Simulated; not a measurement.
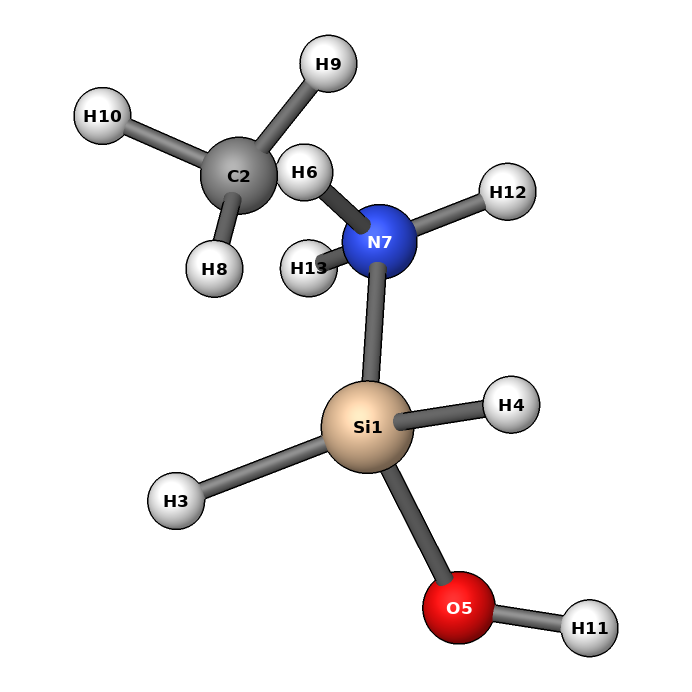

The questions are on Mulliken charges. The computed structure is the end point of a PBE0-D4/def2-TZVP saddle-point search. Level of theory: RKS PBE0-D4/def2-TZVP.

Give the Mulliken charges atom by atom.

```tsv
atom	value (e)
Si1	0.33
C2	−0.72
H3	−0.02
H4	−0.04
O5	−0.59
H6	0.33
N7	−0.50
H8	0.14
H9	0.12
H10	0.12
H11	0.30
H12	0.26
H13	0.27
```

Mulliken values depend strongly on the basis set and can even reverse the polarity of a bond.

Timing: the PBE0-D4/def2-TZVP vibrational analysis behind this (13 atoms in its input) took 6.4 min on 4 threads of Intel Xeon at 2.5 GHz. The host was shared with other jobs. The program was a development build.
